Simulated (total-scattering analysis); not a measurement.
# Amorphous Cu₃₇Zr₆₃ quenched at different rates

Here are three simulated samples of amorphous Cu₃₇Zr₆₃ at 300 K that differ in quench rate. The method: classical molecular dynamics, Finnis-Sinclair Cu-Zr potential (Mendelev, file CuZr_mm.eam.fs of the LAMMPS distribution). Each curve is an average over some 8 ps.

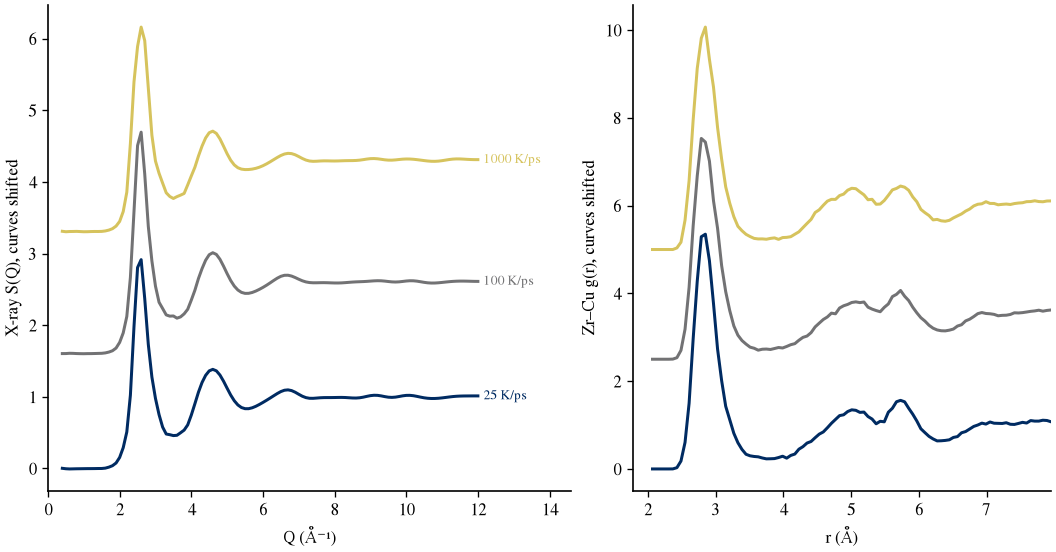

| quench rate (K/ps) | density (g/cm³) | highest peak of S(Q) (Å⁻¹) | S there | Zr–Cu distance (Å) | Cu around Zr up to 3.7 Å | potential energy (meV/atom, from the lowest) |
| --- | --- | --- | --- | --- | --- | --- |
| 25 | 6.87 | 2.56 | 2.98 | 2.83 | 4.8 | 0 |
| 100 | 6.87 | 2.57 | 3.15 | 2.81 | 4.8 | 5 |
| 1000 | 6.87 | 2.61 | 2.86 | 2.84 | 4.7 | 12 |

The slowest quench has the sharper S(Q): its highest peak reaches 2.98, that of the fastest 2.86. The slowest quench ends 12 meV per atom under the fastest, since its atoms had more time to find low places. Even 25 K/ps, the slowest rate here, is millions of times faster than melt spinning.

Wall times in the study that this comes from, which may hold more runs than are used here (LAMMPS, Zr313Cu187, 500 atoms), all on 1 thread of Arm Neoverse V1, shared host:

| run | wall time |
| --- | --- |
| dynamics of 12850 steps in all | 24 s |
| dynamics of 24444 steps in all | 46 s |
| dynamics of 62994 steps in all | 2 min |
